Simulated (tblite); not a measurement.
## Molecular dynamics of C2H4NS2 (charge −1) (part 1 of 2)

C2H4NS2, charge −1, computed with GFN2-xTB, R-SCC (tblite 0.8.0).

The atoms were displaced at random from an optimised geometry.

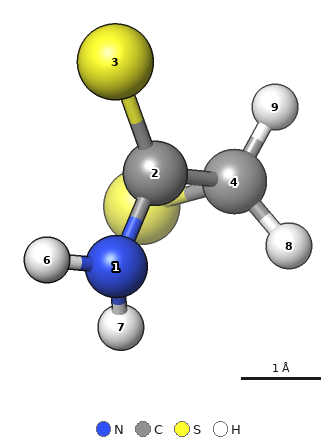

**Figure 1.** The starting structure (ball-and-stick view, seen at a tilt; atoms are numbered from 1 in the order of the input).

Input file (calc.py):
```python
import json
import numpy as np
from ase.io.zmatrix import parse_zmatrix
from tblite.ase import TBLite
from ase.units import kJ, mol as mol_
from ase.units import Debye
from ase import units
from ase.md.velocitydistribution import MaxwellBoltzmannDistribution, Stationary, ZeroRotation
from ase.md.andersen import Andersen

molecule = parse_zmatrix("""
N
C 1 1.374695
S 2 1.659226 1 118.86606
C 2 1.455187 1 116.14506 3 176.6589
S 4 1.815279 2 95.33778 1 79.15525
H 1 1.013623 2 114.42783 4 -161.44802
H 1 1.00375 6 114.90253 2 -136.54078
H 4 1.075555 2 117.49694 1 -35.61082
H 4 1.100483 8 111.36283 2 133.44762
""")
start = molecule.get_positions()

molecule.calc = TBLite(method="GFN2-xTB", charge=-1, verbosity=0)
MaxwellBoltzmannDistribution(molecule, temperature_K=200, rng=np.random.default_rng(146))
Stationary(molecule)
ZeroRotation(molecule)
dyn = Andersen(molecule, timestep=0.5 * units.fs, temperature_K=200, andersen_prob=0.02, rng=np.random.RandomState(146), trajectory="md.traj", logfile="-", loginterval=10)
dyn.run(400)
print(f"Energy: {molecule.get_potential_energy() / (kJ / mol_):.6f} kJ/mol")
print(f"Dipole: {np.linalg.norm(molecule.get_dipole_moment()) / Debye:.4f} D")
for a, q in zip(molecule, molecule.get_charges()):
    print(f"{a.symbol}{a.index + 1} {q:+.4f}")
print("Final positions (angstrom):")
for a in molecule:
    print(f"{a.symbol:<2} {a.x:12.6f} {a.y:12.6f} {a.z:12.6f}")
json.dump(dict(energy=molecule.get_potential_energy(), forces=molecule.get_forces().tolist(), dipole=molecule.get_dipole_moment().tolist(), charges=molecule.get_charges().tolist(),
               symbols=molecule.get_chemical_symbols(), start=start.tolist(), final=molecule.positions.tolist()), open("results.json", "w"))
```

Launch command:
```bash
python calc.py
```

Log:
```
Time[ps]      Etot[eV]     Epot[eV]     Ekin[eV]    T[K]
0.0000        -433.8074    -434.0360       0.2286   196.5
0.0050        -433.8243    -433.9518       0.1275   109.6
0.0100        -433.8299    -433.9784       0.1485   127.6
0.0150        -433.8299    -433.9441       0.1142    98.2
0.0200        -433.7966    -433.9691       0.1725   148.3
0.0250        -433.7620    -433.9553       0.1933   166.1
0.0300        -433.7401    -433.9668       0.2266   194.8
0.0350        -433.7454    -433.8901       0.1447   124.4
0.0400        -433.7685    -433.8934       0.1249   107.4
0.0450        -433.7444    -433.8866       0.1422   122.2
0.0500        -433.7533    -433.9204       0.1671   143.7
0.0550        -433.7482    -433.9503       0.2021   173.8
0.0600        -433.7332    -433.9110       0.1778   152.8
0.0650        -433.7559    -433.9323       0.1764   151.6
0.0700        -433.7819    -433.9630       0.1811   155.7
0.0750        -433.7706    -433.8901       0.1195   102.7
0.0800        -433.7573    -433.9351       0.1778   152.9
0.0850        -433.7550    -433.8927       0.1378   118.4
0.0900        -433.7184    -433.8873       0.1689   145.2
0.0950        -433.7817    -433.9561       0.1744   149.9
0.1000        -433.7996    -433.9275       0.1279   109.9
0.1050        -433.7555    -433.9480       0.1925   165.5
0.1100        -433.7251    -433.8856       0.1604   137.9
0.1150        -433.6714    -433.9085       0.2372   203.9
0.1200        -433.6395    -433.9036       0.2641   227.0
0.1250        -433.5799    -433.8840       0.3041   261.4
0.1300        -433.5850    -433.8864       0.3014   259.0
0.1350        -433.6188    -433.7533       0.1345   115.6
0.1400        -433.6064    -433.7494       0.1431   123.0
0.1450        -433.6860    -433.8582       0.1722   148.0
0.1500        -433.7622    -433.8632       0.1011    86.9
0.1550        -433.7154    -433.9143       0.1990   171.0
0.1600        -433.7260    -433.9488       0.2228   191.5
0.1650        -433.7353    -433.9100       0.1747   150.2
0.1700        -433.7196    -433.9037       0.1841   158.2
0.1750        -433.7547    -433.9161       0.1614   138.8
0.1800        -433.7284    -433.8911       0.1627   139.9
0.1850        -433.7185    -433.8888       0.1703   146.4
0.1900        -433.7067    -433.8945       0.1877   161.4
0.1950        -433.7058    -433.9234       0.2176   187.1
0.2000        -433.5767    -433.8791       0.3025   260.0
Energy: -41862.972920 kJ/mol
Dipole: 12.6251 D
N1 -0.2604
C2 +0.1836
S3 -0.5583
C4 +0.0616
S5 -0.7257
H6 +0.1658
H7 +0.1653
H8 -0.0252
H9 -0.0066
Final positions (angstrom):
N      0.060333    -0.029175     0.024108
C      1.437434    -0.007782     0.032878
S      2.097359     1.486242     0.017595
C      2.147851    -1.295674    -0.004693
S      1.746798    -1.729428    -1.698806
H     -0.462785     0.796028    -0.240807
H     -0.313276    -0.960037    -0.105827
H      1.889922    -2.019679     0.771449
H      3.225180    -1.104206     0.179205
```

Trajectory as extended XYZ (Å, eV, eV/Å), 23 of the 41 frames kept, from step=0 to step=400:
```
9
Properties=species:S:1:pos:R:3:forces:R:3 step=0 time_fs=0.0 energy=-434.03601 temperature=196.5
N     0.0000    0.0000    0.0000    0.1012   0.4873   0.2167
C     1.3747    0.0000    0.0000   -0.4028   0.1507  -0.0004
S     2.1757    1.4531    0.0000    0.0261   0.0031   0.0261
C     2.0159   -1.3041    0.0761    0.9689  -0.0577  -0.3767
S     1.7851   -1.7085   -1.6784   -0.0656  -0.0271  -0.3107
H    -0.4192    0.8563   -0.3441    0.0672  -0.1394  -0.0127
H    -0.4269   -0.8441   -0.3357   -0.0976  -0.2471  -0.1353
H     1.5385   -2.0579    0.6766   -0.3116  -0.2170   0.4744
H     3.0958   -1.2522    0.2818   -0.2860   0.0473   0.1185
9
Properties=species:S:1:pos:R:3:forces:R:3 step=20 time_fs=10.0 energy=-433.97840 temperature=127.6
N    -0.0174    0.0202    0.0367    0.1365   0.2443  -0.6547
C     1.3771    0.0152    0.0018   -0.7067  -1.3721   0.0958
S     2.1719    1.4300   -0.0185    0.6431   1.0124  -0.0190
C     2.0164   -1.3280    0.0771    0.7895   1.2195  -0.0778
S     1.7955   -1.6909   -1.6744   -0.0446  -0.0640  -0.1689
H    -0.3957    0.7897   -0.5165    0.0836   0.0713   0.3656
H    -0.3991   -0.8334   -0.3478   -0.0340  -0.3424   0.1469
H     1.4894   -2.0074    0.7102   -0.3183  -0.6095   0.4535
H     3.0912   -1.2470    0.3517   -0.5490  -0.1596  -0.1414
9
Properties=species:S:1:pos:R:3:forces:R:3 step=40 time_fs=20.0 energy=-433.96912 temperature=148.3
N    -0.0307    0.0225    0.0406    0.2020  -0.1081  -0.5317
C     1.3494   -0.0202    0.0149    0.6813   0.8486  -0.0118
S     2.1822    1.4242   -0.0425   -0.0335  -0.0661   0.0753
C     2.0089   -1.3200    0.1019    0.5031  -0.4692   0.5259
S     1.8029   -1.6736   -1.6711   -0.0568  -0.0747   0.2342
H    -0.3749    0.8326   -0.4799    0.0035  -0.2727   0.2925
H    -0.3530   -0.8505   -0.3593   -0.4782  -0.0457   0.0568
H     1.4765   -2.0068    0.7719   -0.1757  -0.2380  -0.2446
H     3.0799   -1.3460    0.4176   -0.6458   0.4257  -0.3966
9
Properties=species:S:1:pos:R:3:forces:R:3 step=50 time_fs=25.0 energy=-433.95527 temperature=166.1
N    -0.0262    0.0095    0.0356   -0.8758  -0.4749  -0.6556
C     1.3454   -0.0316    0.0264    0.8106   1.1818  -0.3646
S     2.1883    1.4306   -0.0508   -0.3788  -0.5842   0.1761
C     2.0025   -1.3262    0.1099   -0.0396  -0.4921  -0.0602
S     1.8054   -1.6676   -1.6642   -0.1176  -0.0619  -0.0827
H    -0.4254    0.8229   -0.4194    0.3188   0.4082   0.2421
H    -0.4738   -0.7827   -0.4434    0.4275  -0.0866   0.5331
H     1.4609   -2.0379    0.7215   -0.3099  -0.3617   0.1368
H     3.0528   -1.3770    0.3723    0.1648   0.4716   0.0750
9
Properties=species:S:1:pos:R:3:forces:R:3 step=70 time_fs=35.0 energy=-433.89010 temperature=124.4
N    -0.0452   -0.0153    0.0070    0.9983   0.4091   0.4335
C     1.3613   -0.0068    0.0253   -1.1324  -1.0203  -0.2749
S     2.1812    1.4358   -0.0648   -0.1876  -0.2298   0.2268
C     1.9681   -1.3628    0.1319    1.4408   1.8046  -0.9940
S     1.8285   -1.6613   -1.6526   -0.1989  -0.1379  -0.2482
H    -0.4039    0.9159   -0.1664   -0.2308  -0.3155  -0.3085
H    -0.5138   -0.8181   -0.4108    0.3317   0.4801   0.0770
H     1.4539   -2.0899    0.6946   -0.5076  -0.6682   0.7583
H     3.0524   -1.2636    0.3374   -0.5135  -0.3220   0.3300
9
Properties=species:S:1:pos:R:3:forces:R:3 step=90 time_fs=45.0 energy=-433.88661 temperature=122.2
N    -0.0178   -0.0063    0.0151   -0.6997  -1.0746   0.2328
C     1.3415   -0.0217    0.0044    0.4528   0.9299  -0.0659
S     2.1640    1.4302   -0.0700   -0.0460  -0.1324   0.2059
C     1.9609   -1.3328    0.1264    1.9949   0.4404  -0.5095
S     1.8464   -1.6607   -1.6455   -0.2162  -0.2038  -0.4519
H    -0.5547    0.8285   -0.1076    0.2887   0.4446  -0.3323
H    -0.4310   -0.8391   -0.3982   -0.0227   0.1825   0.1816
H     1.4411   -2.0437    0.6995   -0.8339  -0.9174   0.7777
H     3.0530   -1.3491    0.4015   -0.9179   0.3308  -0.0385
9
Properties=species:S:1:pos:R:3:forces:R:3 step=110 time_fs=55.0 energy=-433.95031 temperature=173.8
N    -0.0227   -0.0136    0.0510   -0.6027  -0.2079   0.2377
C     1.3231   -0.0036   -0.0240    1.0902  -0.7356   0.2476
S     2.1636    1.4212   -0.0733   -0.0450   0.3496  -0.0187
C     1.9875   -1.3127    0.1119    1.4042   0.5895   0.5862
S     1.8422   -1.6661   -1.6476    0.0196  -0.1705  -0.0297
H    -0.4173    0.8224   -0.3166   -0.5919   0.4583  -0.3086
H    -0.4888   -0.8864   -0.1745    0.1058   0.2165  -0.0642
H     1.4779   -2.0060    0.7625   -0.4454  -0.4444   0.0899
H     3.0526   -1.2244    0.5078   -0.9348  -0.0556  -0.7401
9
Properties=species:S:1:pos:R:3:forces:R:3 step=130 time_fs=65.0 energy=-433.93227 temperature=151.6
N    -0.0563    0.0031    0.0812    1.2041  -0.2533   0.2542
C     1.3512   -0.0018   -0.0258   -1.4765  -0.7535   0.3303
S     2.1658    1.4120   -0.0927    0.2702   0.9139  -0.1388
C     2.0149   -1.2831    0.1366    0.9083  -0.0023  -0.3341
S     1.8342   -1.6742   -1.6428   -0.0714   0.0197   0.1228
H    -0.4377    0.6829   -0.5264   -0.5719   0.8332  -0.4839
H    -0.5192   -0.8881   -0.0321    0.2426  -0.1747  -0.0696
H     1.4755   -2.0121    0.7339    0.2047  -0.1239   0.2420
H     3.0929   -1.1357    0.3784   -0.7101  -0.4590   0.0771
9
Properties=species:S:1:pos:R:3:forces:R:3 step=150 time_fs=75.0 energy=-433.89008 temperature=102.7
N    -0.0537    0.0065    0.0693   -0.5285   0.5443  -0.4574
C     1.2972   -0.0143   -0.0027    2.1119   0.1319   0.2277
S     2.1753    1.4226   -0.1047   -0.5631  -0.2482  -0.0332
C     2.0402   -1.2686    0.1416    0.0990  -1.0897   0.0319
S     1.8280   -1.6812   -1.6364   -0.1507   0.0582   0.3350
H    -0.3877    0.6594   -0.6355   -0.4187  -0.0524   0.3423
H    -0.5074   -0.8931    0.0305   -0.0056  -0.2070  -0.1303
H     1.5979   -2.0506    0.7912   -0.2144   0.2786  -0.2481
H     3.1146   -1.2546    0.3727   -0.3298   0.5843  -0.0679
9
Properties=species:S:1:pos:R:3:forces:R:3 step=160 time_fs=80.0 energy=-433.93509 temperature=152.9
N    -0.0634    0.0058    0.0524    0.4888  -0.2988   0.1482
C     1.3149   -0.0195    0.0133    0.6920   0.3430  -0.1204
S     2.1753    1.4277   -0.1109   -0.5923  -0.4207   0.0509
C     2.0476   -1.2857    0.1366    0.1640  -0.2288   0.5415
S     1.8233   -1.6815   -1.6314    0.0437  -0.0285   0.4615
H    -0.3915    0.6831   -0.6143   -0.5121   0.0327  -0.0036
H    -0.5122   -0.9147    0.0391    0.2252   0.4984  -0.2697
H     1.6039   -2.0221    0.8311   -0.1752   0.0257  -0.3703
H     3.1021   -1.1622    0.4466   -0.3341   0.0769  -0.4380
9
Properties=species:S:1:pos:R:3:forces:R:3 step=180 time_fs=90.0 energy=-433.88731 temperature=145.2
N    -0.0483    0.0069    0.0258    0.2399  -1.2678   0.3452
C     1.3531   -0.0097    0.0246   -1.0587  -0.0636  -0.5907
S     2.1653    1.4302   -0.1232   -0.0666   0.0544   0.1234
C     2.0615   -1.3131    0.1503    0.1460   1.3285   0.0710
S     1.8120   -1.6796   -1.6131    0.2310  -0.1048   0.2325
H    -0.5594    0.6529   -0.5501    0.4384   0.5025  -0.1338
H    -0.4699   -0.9255   -0.1045    0.4577   0.4514   0.1571
H     1.5716   -2.0454    0.7893    0.1487  -0.0664   0.1036
H     3.1046   -1.0425    0.4487   -0.5364  -0.8341  -0.3083
```

Run time: the tblite run behind this (9 atoms in its input) took 1.7 s on one thread of Arm Neoverse V2. The host was shared, so the time is rough.
